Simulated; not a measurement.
# Sm3GaB, from a guessed structure to a relaxed one

Starting from a made-up structure for Sm3GaB, the aim is the relaxed cell, its shortest contacts and, where a second run follows, its electronic structure.

Calculated with an electronic-structure code; DFT, PBEsol, plane-wave PAW, default files, scalar-relativistic, ferromagnetic start, cell and ions relaxed at zero pressure, in the first sound run; inputs show where later runs differ.

In doubt: a part-filled 4f shell, where there is one, can sit in one of many states, so energies may not be the lowest and differences between runs may mislead; derivatives with an open 4f shell can jump between states, which bears on forces and vibrations.

## Step 1: Starting point

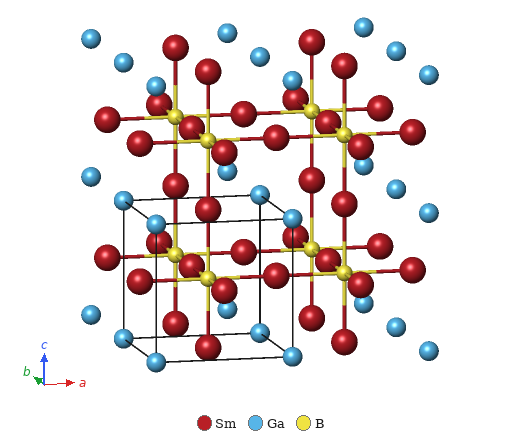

Start, viewed slightly off an axis; samarium red, gallium blue, boron yellow. 2×2×2 cells are drawn. Some periodic images of atoms are drawn too.

Coordinates:

```cif
data_structure
_symmetry_space_group_name_H-M 'P 1'
_symmetry_Int_Tables_number 1
_cell_length_a 5.0230
_cell_length_b 5.0230
_cell_length_c 5.0230
_cell_angle_alpha 90.000
_cell_angle_beta 90.000
_cell_angle_gamma 90.000
_cell_volume 126.73
loop_
_atom_site_label
_atom_site_type_symbol
_atom_site_fract_x
_atom_site_fract_y
_atom_site_fract_z
_atom_site_occupancy
Sm1 Sm 0.00000 0.50000 0.50000 1
Sm2 Sm 0.50000 0.50000 0.00000 1
Sm3 Sm 0.50000 0.00000 0.50000 1
Ga4 Ga 0.00000 0.00000 0.00000 1
B5 B 0.50000 0.50000 0.50000 1
```

## Step 2: Relaxing cell and atoms

The guess takes its coordinates from another compound and its volume from a rule, so the cell and any free coordinates are relaxed together.

input.yaml reads:

```yaml
crystal:
  lattice:
    - [5.023, 0.0, 0.0]
    - [0.0, 5.023, 0.0]
    - [0.0, 0.0, 5.023]
  atoms:
    - { symbol: Sm, position: [0.0, 0.5, 0.5], spin: 5.0 }
    - { symbol: Sm, position: [0.5, 0.5, 0.0], spin: 5.0 }
    - { symbol: Sm, position: [0.5, 0.0, 0.5], spin: 5.0 }
    - { symbol: Ga, position: [0.0, 0.0, 0.0] }
    - { symbol: B, position: [0.5, 0.5, 0.5] }
magnetization:
  spin_polarized: true
kpoints:
  mp_grid: { grid: [6, 6, 6] }
scf:
  occupations: { method: fermi_dirac, width: 0.05 }
hamiltonian:
  xc: pbesol
  pseudopotentials: { kind: paw }
relax:
  f_tol: 0.015
  max_steps: 70
  cell: {}
output:
  forces: true
  stress: true
```

Command:

```sh
$ dft run input.yaml --threads 4 --pin off --max-ram 10240MiB --backend cpu --events-out ev --progress --plain --runs-dir out
```

Numbers of over 12 decimals in the logs are rounded to 6 here.

The program printed:

```text
Warning: where an SCF of this run starts from atoms to list the orders of its open shells, Sm (sites 0, 1, 2, from 0) starts with 5.22 μB on its 4f shell, in the place of the 5.00 μB that the deck gives it: an open f shell starts with all that it can hold by Hund's first rule. To start from spheres of the given moment, type scf.initial_density.shell_occupations: []
band count auto-derived: 53 (N_el = 64.0; filled up to band 32; 48 by the electrons, moments and atoms)
Engine: dft, x86_64-unknown-linux-gnu
Pseudopotentials: kind: paw
Pseudopotential: Sm, paw, valence charge 16, recommended cutoff 420 eV (normal), Sm.paw
Pseudopotential: Ga, paw, valence charge 13, recommended cutoff 420 eV (normal), Ga.paw
Pseudopotential: B, paw, valence charge 3, recommended cutoff 420 eV (normal), B.paw
Functional definition: PBEsol
  exchange = pbesol_x
  correlation = pbesol_c
Crystal: 5 atoms, lattice volume = 126.733 Å³
Basis set: ecut = 420 eV, 2517 PW (Γ), exchange–correlation on 72×72×72 points (8 copies of the dense FFT grid, shifted against one another)
Bands: 53, of which v1, the nominal top of the filled ones, is band 32 counted from 1 (31 counted from 0)
Symmetry: 48 space group operations
Space group: Pm-3m (ITA 221), of the structure as read, at distance tolerance 5.0e-5 Å
Magnetic group: BNS 221.92 (UNI 1594), of the structure as read, at distance tolerance 5.0e-5 Å
k-points: 20 of 216
Non-local potential: Sm, projectors of the file, l = 0: 3, l = 1: 2, l = 2: 2, l = 3: 3
Non-local potential: Ga, projectors of the file, l = 0: 2, l = 1: 2, l = 2: 3, l = 3: 1
Non-local potential: B, projectors of the file, l = 0: 2, l = 1: 2, l = 2: 1
PAW form: soft (Blöchl's): semilocal exchange-correlation on the pseudo side does not see the compensation charge
PAW frozen core: Sm, regenerated for the run's functional, and the local potential with it (the file was generated under x = pbe(κ = 0.804, μ = 0.219515), c = pbe(β = 0.066725))
PAW frozen core: Ga, regenerated for the run's functional, and the local potential with it (the file was generated under x = pbe(κ = 0.804, μ = 0.219515), c = pbe(β = 0.066725))
PAW frozen core: B, regenerated for the run's functional, and the local potential with it (the file was generated under x = pbe(κ = 0.804, μ = 0.219515), c = pbe(β = 0.066725))
PAW one-centre angular grid: Sm, 590 points (default); XC on 64 Gauss nodes
PAW one-centre angular grid: Ga, 590 points (default); XC on 64 Gauss nodes
PAW one-centre angular grid: B, 110 points (default); XC on 64 Gauss nodes
Initial density: superposition of atomic densities (chi_scale 0.1, normalization cell, long waves kept (reshape's long-wave potential 0.00 eV rms))
Starting moments: Σ|m| = 15 μB on 3 of 5 sites
Initial wavefunctions: pseudopotential atomic-orbital guess
Functional: x = pbesol(κ = 0.804, μ = 0.123457), c = pbesol(β = 0.046)
SCF iter   1: F=—  HF=-28331.795917 eV  |F-HF|=—  |Δ(HF+E_count)|=         —  Δρ=3.51e-2 (↑3.16e-2 ↓3.51e-2)  dr2=1.71e1  dr2_m=1.59e-1  M=16.770 μB ∫|m|=16.994 μB  β_m=0.30  ethr=3.10e-3  ⟨swp⟩=5.8  Hψ=7992  notcnv=0  defer=7
Mixer restart at iter 1: flushing history
preconditioner: auto → Kerker (q_TF=auto, 2.435 Å⁻¹)  [metal: Δε(μ)=0.000 eV  Ē_g=11.455 eV  σ=0.050 eV  W_gap=0.00  n_scr=26 (ndim 8)  ℏωp=25.1 eV  f_vac=0.000  D(μ)=38.90/eV (n_scr^D=894)]
spin=Collinear: Kerker preconditioning applied to the charge; magnetization (m = ρ↑ − ρ↓) channel mixes plain (no charge-response kernel on spin).
SCF iter   2: F=—  HF=-28330.094049 eV  |F-HF|=—  |Δ(HF+E_count)|=    1.70e0  Δρ=2.20e-2 (↑2.05e-2 ↓2.20e-2)  dr2=7.20e0  dr2_m=9.20e-2  M=16.756 μB ∫|m|=17.038 μB  β_m=0.54  ethr=3.10e-3  ⟨swp⟩=2.5  Hψ=3697  notcnv=0  defer=215
SCF iter   3: F=—  HF=-28329.516595 eV  |F-HF|=—  |Δ(HF+E_count)|=   5.77e-1  Δρ=1.07e-2 (↑1.07e-2 ↓7.96e-3)  dr2=2.85e-1  dr2_m=4.43e-2  M=17.237 μB ∫|m|=17.332 μB  β_m=0.70  ethr=3.10e-3  ⟨swp⟩=3.0  Hψ=3981  notcnv=0  defer=207
SCF iter   4: F=—  HF=-28329.712200 eV  |F-HF|=—  |Δ(HF+E_count)|=   1.96e-1  Δρ=5.14e-3 (↑5.14e-3 ↓2.75e-3)  dr2=1.22e-1  dr2_m=7.03e-3  M=17.525 μB ∫|m|=17.572 μB  β_m=0.79  ethr=4.45e-4  ⟨swp⟩=3.2  Hψ=4314  notcnv=0  defer=200
SCF iter   5: F=—  HF=-28329.817777 eV  |F-HF|=—  |Δ(HF+E_count)|=   1.06e-1  Δρ=3.70e-3 (↑3.70e-3 ↓1.57e-3)  dr2=4.83e-2  dr2_m=3.26e-3  M=17.924 μB ∫|m|=17.935 μB  β_m=0.82  ethr=1.90e-4  ⟨swp⟩=3.0  Hψ=4364  notcnv=0  defer=200
SCF iter   6: F=—  HF=-28329.844683 eV  |F-HF|=—  |Δ(HF+E_count)|=   2.69e-2  Δρ=1.19e-3 (↑1.19e-3 ↓9.22e-4)  dr2=4.23e-3  dr2_m=2.80e-4  M=18.062 μB ∫|m|=18.072 μB  β_m=0.90  ethr=7.54e-5  ⟨swp⟩=3.0  Hψ=4621  notcnv=0  defer=198
SCF iter   7: F=—  HF=-28329.844169 eV  |F-HF|=—  |Δ(HF+E_count)|=   5.14e-4  Δρ=6.11e-4 (↑6.11e-4 ↓3.86e-4)  dr2=1.25e-3  dr2_m=9.54e-5  M=18.102 μB ∫|m|=18.110 μB  β_m=0.88  ethr=6.61e-6  ⟨swp⟩=2.5  Hψ=3816  notcnv=0  defer=198
SCF iter   8: F=—  HF=-28329.844828 eV  |F-HF|=—  |Δ(HF+E_count)|=   6.59e-4  Δρ=2.02e-4 (↑2.02e-4 ↓1.48e-4)  dr2=1.22e-4  dr2_m=1.39e-5  M=18.135 μB ∫|m|=18.142 μB  β_m=0.94  ethr=1.96e-6  ⟨swp⟩=2.0  Hψ=3810  notcnv=0  defer=198
SCF iter   9: F=—  HF=-28329.844878 eV  |F-HF|=—  |Δ(HF+E_count)|=   5.06e-5  Δρ=7.65e-5 (↑7.65e-5 ↓3.88e-5)  dr2=9.00e-6  dr2_m=1.96e-6  M=18.153 μB ∫|m|=18.159 μB  β_m=0.91  ethr=1.90e-7  ⟨swp⟩=2.1  Hψ=3463  notcnv=0  defer=198
SCF iter  10: F=—  HF=-28329.845311 eV  |F-HF|=—  |Δ(HF+E_count)|=   4.33e-4  Δρ=3.97e-5 (↑3.97e-5 ↓2.58e-5)  dr2=2.86e-6  dr2_m=7.67e-7  M=18.154 μB ∫|m|=18.160 μB  β_m=0.79  ethr=1.41e-8  ⟨swp⟩=2.0  Hψ=3513  notcnv=0  defer=198
SCF iter  11: F=—  HF=-28329.845311 eV  |F-HF|=—  |Δ(HF+E_count)|=   2.35e-8  Δρ=1.41e-5 (↑1.31e-5 ↓1.41e-5)  dr2=5.63e-7  dr2_m=1.36e-7  M=18.155 μB ∫|m|=18.162 μB  β_m=0.90  ethr=4.47e-9  ⟨swp⟩=2.5  Hψ=3310  notcnv=0  defer=198
SCF iter  12: F=—  HF=-28329.845312 eV  |F-HF|=—  |Δ(HF+E_count)|=   4.30e-7  Δρ=4.78e-6 (↑4.42e-6 ↓4.78e-6)  dr2=4.60e-8  dr2_m=1.81e-8  M=18.157 μB ∫|m|=18.163 μB  β_m=0.95  ethr=8.80e-10  ⟨swp⟩=2.0  Hψ=2943  notcnv=0  defer=198
SCF iter  13: F=-28329.845312 eV  HF=-28329.845312 eV  |F-HF|=1.06e-8  |Δ(HF+E_count)|=   1.12e-7  Δρ=2.45e-6 (↑2.45e-6 ↓1.85e-6)  dr2=1.80e-8  dr2_m=2.88e-9  M=18.157 μB ∫|m|=18.164 μB  ethr=7.19e-11  ⟨swp⟩=2.7  Hψ=6936  notcnv=0
SCF 1 converged in 13 iterations: F = -28329.845312 eV  dr2 = 1.80e-8
  greatest PAW one-centre occupation: 0.994 electrons in one spin orbital (limit 2), on the Ga atom at site 3 (counted from 0), in its partial waves of l = 2
[...]
SCF iter   4: F=—  HF=-28329.846120 eV  |F-HF|=—  |Δ(HF+E_count)|=   1.40e-6  Δρ=1.22e-5 (↑1.01e-5 ↓1.22e-5)  dr2=9.98e-8  dr2_m=1.30e-7  M=18.188 μB ∫|m|=18.193 μB  β_m=0.66  ethr=1.27e-9  ⟨swp⟩=2.4  Hψ=3473  notcnv=0
SCF iter   5: F=—  HF=-28329.846120 eV  |F-HF|=—  |Δ(HF+E_count)|=   3.14e-7  Δρ=7.41e-6 (↑7.41e-6 ↓5.10e-6)  dr2=1.56e-7  dr2_m=2.75e-8  M=18.187 μB ∫|m|=18.192 μB  β_m=0.83  ethr=1.56e-10  ⟨swp⟩=2.0  Hψ=3259  notcnv=0
SCF iter   6: F=—  HF=-28329.846120 eV  |F-HF|=—  |Δ(HF+E_count)|=   2.04e-7  Δρ=3.73e-6 (↑3.73e-6 ↓2.46e-6)  dr2=4.18e-8  dr2_m=5.66e-9  M=18.186 μB ∫|m|=18.191 μB  β_m=0.84  ethr=1.56e-10  ⟨swp⟩=2.1  Hψ=3469  notcnv=0
SCF iter   7: F=—  HF=-28329.846120 eV  |F-HF|=—  |Δ(HF+E_count)|=   3.38e-8  Δρ=2.05e-6 (↑2.05e-6 ↓1.09e-6)  dr2=1.20e-8  dr2_m=1.12e-9  M=18.186 μB ∫|m|=18.191 μB  β_m=0.71  ethr=6.52e-11  ⟨swp⟩=2.0  Hψ=3334  notcnv=0
SCF iter   8: F=—  HF=-28329.846120 eV  |F-HF|=—  |Δ(HF+E_count)|=   1.00e-9  Δρ=5.61e-7 (↑5.61e-7 ↓4.24e-7)  dr2=7.28e-10  dr2_m=1.21e-10  M=18.186 μB ∫|m|=18.191 μB  β_m=0.85  ethr=1.88e-11  ⟨swp⟩=2.0  Hψ=3299  notcnv=0
SCF iter   9: F=-28329.846120 eV  HF=-28329.846120 eV  |F-HF|=1.38e-10  |Δ(HF+E_count)|=  4.58e-10  Δρ=3.72e-7 (↑3.72e-7 ↓1.02e-7)  dr2=1.56e-10  dr2_m=4.61e-11  M=18.186 μB ∫|m|=18.191 μB  ethr=1.14e-12  ⟨swp⟩=2.5  Hψ=6492  notcnv=0
SCF 3 converged in 9 iterations: F = -28329.846120 eV  dr2 = 1.56e-10
relax step   3: F+E_penalty+E_count = -28329.84612018 eV  Δ(F+E_penalty+E_count) = -9.380e-5 eV  max|allowed force component| = 8.424e-30 eV/Å  Δτ_max = 0.0000 Å  P = -0.000 GPa  Ω = 127.863 Å³  energy of the carried Pulay correction = -4.034e-4 eV  (9 SCF iters, dr2 threshold 7.37e-9 eV, accepted)
Initial wavefunctions: pseudopotential atomic-orbital guess (no wavefunctions were taken with the density)
iter 1 solved again at ethr=1.75e-8 eV; its pass at ethr=3.10e-3 eV (dr2=1.12e-5 eV) is discarded
SCF iter   1: F=—  HF=-28329.846545 eV  |F-HF|=—  |Δ(HF+E_count)|=         —  Δρ=6.07e-5 (↑6.07e-5 ↓6.07e-5)  dr2=4.46e-7  dr2_m=1.91e-8  M=18.186 μB ∫|m|=18.191 μB  β_m=0.65  ethr=1.75e-8  ⟨swp⟩=4.0  Hψ=15518  notcnv=0
preconditioner: auto → Kerker (q_TF=auto, 2.431 Å⁻¹)  [metal: Δε(μ)=0.004 eV  Ē_g=11.537 eV  σ=0.050 eV  W_gap=0.02  n_scr=26 (ndim 8)  ℏωp=25.0 eV  f_vac=0.000  D(μ)=22.06/eV (n_scr^D=388)]
spin=Collinear: Kerker preconditioning applied to the charge; magnetization (m = ρ↑ − ρ↓) channel mixes plain (no charge-response kernel on spin).
SCF iter   2: F=—  HF=-28329.846549 eV  |F-HF|=—  |Δ(HF+E_count)|=   4.23e-6  Δρ=2.23e-5 (↑2.23e-5 ↓2.19e-5)  dr2=1.01e-7  dr2_m=7.06e-9  M=18.186 μB ∫|m|=18.191 μB  β_m=0.65  ethr=6.96e-10  ⟨swp⟩=2.0  Hψ=2535  notcnv=0
SCF iter   3: F=—  HF=-28329.846550 eV  |F-HF|=—  |Δ(HF+E_count)|=   8.29e-7  Δρ=1.98e-6 (↑1.98e-6 ↓1.95e-6)  dr2=3.84e-9  dr2_m=1.69e-10  M=18.186 μB ∫|m|=18.191 μB  β_m=0.57  ethr=1.57e-10  ⟨swp⟩=2.5  Hψ=3313  notcnv=0
SCF iter   4: F=—  HF=-28329.846550 eV  |F-HF|=—  |Δ(HF+E_count)|=   3.70e-9  Δρ=9.71e-7 (↑9.49e-7 ↓9.71e-7)  dr2=8.82e-10  dr2_m=2.53e-11  M=18.186 μB ∫|m|=18.191 μB  β_m=0.71  ethr=6.00e-12  ⟨swp⟩=2.0  Hψ=3110  notcnv=0
SCF iter   5: F=—  HF=-28329.846554 eV  |F-HF|=—  |Δ(HF+E_count)|=   3.85e-6  Δρ=2.69e-7 (↑2.69e-7 ↓1.75e-7)  dr2=6.52e-11  dr2_m=1.96e-11  M=18.186 μB ∫|m|=18.191 μB  β_m=0.86  ethr=1.38e-12  ⟨swp⟩=2.0  Hψ=3459  notcnv=0
SCF iter   6: F=—  HF=-28329.846554 eV  |F-HF|=—  |Δ(HF+E_count)|=  1.93e-10  Δρ=2.25e-7 (↑2.25e-7 ↓7.29e-8)  dr2=7.04e-11  dr2_m=1.40e-11  M=18.186 μB ∫|m|=18.191 μB  β_m=0.93  ethr=1.00e-12  ⟨swp⟩=1.5  Hψ=2732  notcnv=0
SCF iter   7: F=—  HF=-28329.846554 eV  |F-HF|=—  |Δ(HF+E_count)|=  1.27e-10  Δρ=5.37e-8 (↑5.37e-8 ↓3.21e-8)  dr2=7.66e-12  dr2_m=1.01e-12  M=18.186 μB ∫|m|=18.191 μB  β_m=0.87  ethr=1.00e-12  ⟨swp⟩=1.8  Hψ=2709  notcnv=0
SCF iter   8: F=—  HF=-28329.846554 eV  |F-HF|=—  |Δ(HF+E_count)|=  1.82e-11  Δρ=8.96e-8 (↑8.96e-8 ↓2.13e-8)  dr2=1.32e-11  dr2_m=2.67e-12  M=18.186 μB ∫|m|=18.191 μB  β_m=0.93  ethr=1.00e-12  ⟨swp⟩=1.0  Hψ=2120  notcnv=0
SCF iter   9: F=—  HF=-28329.846554 eV  |F-HF|=—  |Δ(HF+E_count)|=  1.82e-11  Δρ=2.60e-8 (↑2.60e-8 ↓7.36e-9)  dr2=1.02e-12  dr2_m=2.10e-13  M=18.186 μB ∫|m|=18.191 μB  β_m=0.97  ethr=1.00e-12  ⟨swp⟩=1.0  Hψ=2120  notcnv=0
SCF iter  10: F=-28329.846554 eV  HF=-28329.846554 eV  |F-HF|=3.64e-12  |Δ(HF+E_count)|=  3.64e-12  Δρ=4.39e-8 (↑4.39e-8 ↓4.92e-9)  dr2=2.47e-12  dr2_m=5.66e-13  M=18.186 μB ∫|m|=18.191 μB  ethr=1.00e-12  ⟨swp⟩=2.9  Hψ=6055  notcnv=0
SCF 4 converged in 10 iterations: F = -28329.846554 eV  dr2 = 2.47e-12
relax step   4: F+E_penalty+E_count = -28329.84655358 eV  Δ(F+E_penalty+E_count) = -4.334e-4 eV  max|allowed force component| = 1.434e-29 eV/Å  Δτ_max = 0.0000 Å  P = +0.000 GPa  Ω = 127.863 Å³  stress off target by 3.51e-4 GPa  SCF on the basis re-selected at this cell (its energy is not comparable with the rows above)  (10 SCF iters)
basis re-selected at this cell: Δ(F+E_penalty+E_count) = -4.334e-4 eV, ΔP = +0.001 GPa vs the last step (what re-selecting the basis moved, of the pressure what is left beyond the Pulay correction that the steps carried, after the strain that the cell walked since its last selection, with what the two solves' SCF thresholds leave and, on support functions, any second-order correction that the steps lacked; it is no m [...]
SCF converged after 10 iterations
Magnetization: 18.1858 μB (41.0929 up, 22.9071 down)
Absolute magnetization: 18.1888 μB (∫|ρ↑−ρ↓|, with the PAW one-centre terms)
Spin contamination: 0.1898 ħ² per cell (⟨S²⟩ above its minimum at these occupations)
Per-site moments (μB) at R_I (Å): [(5.431904, 1.039064), (5.431904, 1.039064), (5.431904, 1.039064), (0.099255, 1.469458), (0.091201, 1.039064)]
Free energy (F): -28329.846554 eV
Harris-Foulkes:  -28329.846554 eV  (|F-HF|=3.64e-12)
Internal energy: -28329.663593 eV  (E = F + TS)
E sigma→0 (E₀):  -28329.755073 eV
Entropy (-TS):   -0.182960 eV (-36.592 meV/atom)
Fermi energy:    10.618280 eV
--- Per-component energies (eV) ---
  E_band       = -58.938657
  E_kinetic    = 1175.666535
  E_local      = -6522.923381  (includes V_loc(G=0)·N_el)
  E_nonlocal   = 1628.822870
  E_hartree    = 2692.938123
  E_xc         = -628.422494
  E_vxc        = -676.018704  (∫ρ·V_xc dr)
  E_paw        = -20395.673105  (= ΣΔE_a)
  E_vpaw       = -1050.361991  (= ΣTr[D̂ρ^β])
  E_aug_tail   = -0.000118  (compensation charges beyond the density's cutoff)
  E_ewald      = -6282.484986
  E_core_change = 2.412963  (= ΣΔE_core)
  E_smearing   = -0.182960  (= −TS)
  E_closure    = -0.000000  (closes the sum)
  Σ components = -28329.846554   (vs F -28329.846554, Δ=0.00e0)
--- Forces (eV/Å), atoms counted from 1 ---
  atom   1  Sm     0.00000000    -0.00000000    -0.00000000
  atom   2  Sm     0.00000000     0.00000000     0.00000000
  atom   3  Sm    -0.00000000     0.00000000    -0.00000000
  atom   4  Ga    -0.00000000     0.00000000    -0.00000000
  atom   5  B     -0.00000000    -0.00000000     0.00000000
  max |Σ_I F_I| component: 1.25e-29 eV/Å
--- Stress (GPa, compression-positive) ---
        0.000351      -0.000000       0.000000
       -0.000000       0.000351      -0.000000
        0.000000      -0.000000       0.000351
  P = ⅓ Tr σ = 0.0004 GPa (0.004 kbar)
--- Relaxed structure (3 steps of the walk, 3 accepted, 1 SCFs on fresh bases) ---
  F+E_penalty+E_count = -28329.84655358 eV   max|allowed force component| = 1.434e-29 eV/Å   (the final SCF, on the basis selected at the relaxed cell)
  cell:  # Å, volume = 127.8630 Å³
    - [5.037886, 0, 0]
    - [0, 5.037886, 0]
    - [0, 0, 5.037886]
  atoms:
    - { symbol: Sm, position: [0, 0.5, 0.5] }
    - { symbol: Sm, position: [0.5, 0.5, 0] }
    - { symbol: Sm, position: [0.5, 0, 0.5] }
    - { symbol: Ga, position: [0, 0, 0] }
    - { symbol: B, position: [0.5, 0.5, 0.5] }
```

Wall time 20 s (4 threads of Intel Xeon Platinum 8488C (Sapphire Rapids), shared host); peak memory 0.72 GiB.

Relaxation path:

```csv
step,energy less that of the first step (eV),largest force component (eV/Å),pressure (GPa),volume (Å³)
1,0.0000,0.0000,0.35,126.73
2,-0.0007,0.0000,-0.05,128.04
3,-0.0008,0.0000,0.00,127.86
4*,-0.0012,0.0000,0.00,127.86
```

Relaxation steps marked * repeat the geometry before them on a plane-wave basis chosen anew for their cell, so energy and pressure can jump there.

Forces are held to the 48 operations that the run works with; a distortion that breaks them can't arise in this run.

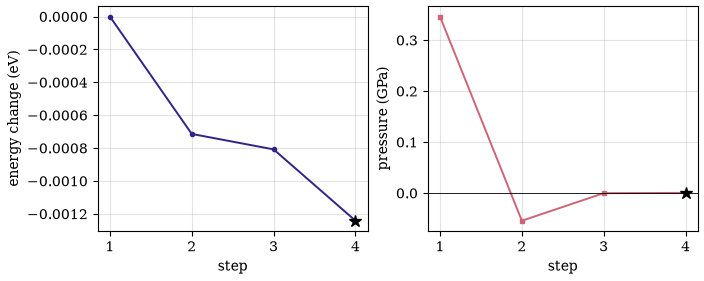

Energy and pressure along the relaxation. Stars mark steps on a basis chosen anew.

```csv
"conventional cell, symmetrised",before,after,change
a (Å),5.023,5.038,+0.3 %
b (Å),5.023,5.038,+0.3 %
c (Å),5.023,5.038,+0.3 %
volume (Å³/atom),25.35,25.57,+0.9 %
```

Final coordinates:

```xyz
5
Lattice="5.0379 0.0000 0.0000 0.0000 5.0379 0.0000 0.0000 0.0000 5.0379" Properties=species:S:1:pos:R:3 pbc="T T T"
Sm    0.0000    2.5189    2.5189
Sm    2.5189    2.5189    0.0000
Sm    2.5189    0.0000    2.5189
Ga    0.0000    0.0000    0.0000
B     2.5189    2.5189    2.5189
```

Numbers from this step:

```
free energy             : -28329.8466 eV
energy at zero smearing : -28329.7551 eV
smearing term TS        : 0.1830 eV
Fermi energy            : 10.62 eV
magnetization           : 18.19 μB
absolute magnetization  : 18.19 μB
site moments            : 5.432, 5.432, 5.432, 0.09925, 0.09120 μB
electrons               : 64
symmetry operations     : 48
pressure                : 3.51e-4 GPa
```

Site moment by atom:

```csv
atom,site moment (μB)
Sm1,5.43
Sm2,5.43
Sm3,5.43
Ga4,0.10
B5,0.09
```

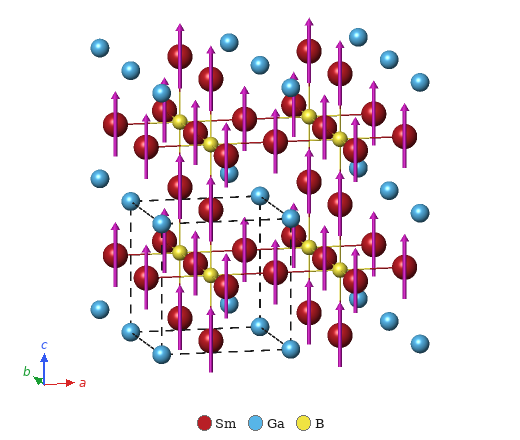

Site moment as arrows, the longest 5.43 μB. Up and down stand for the sign. Arrows give size and sign along the axis of quantisation, drawn up and down the page. 2×2×2 cells are drawn. Some periodic images of atoms are drawn too.

The shortest distance of each pair, which need not be the same contact before and after:

```csv
pair,guess (Å),relaxed (Å)
B–Sm,2.511,2.519
Sm–Sm,3.552,3.562
Ga–Sm,3.552,3.562
B–Ga,4.350,4.363
Ga–Ga,5.023,5.038
```

The relaxation ends with a pressure of 0.00 GPa.

(Part 1 of 2 ends here.)

[Logs are printed without paths, hosts, clocks, repeated set-up lines and the standing remarks that a program may print on its own settings, such as how far it seeks lower states.]

[Hosts, paths, dates, database ids (printed as entryN), source tags and the programs' standing remarks are cut or masked in the printed files.]
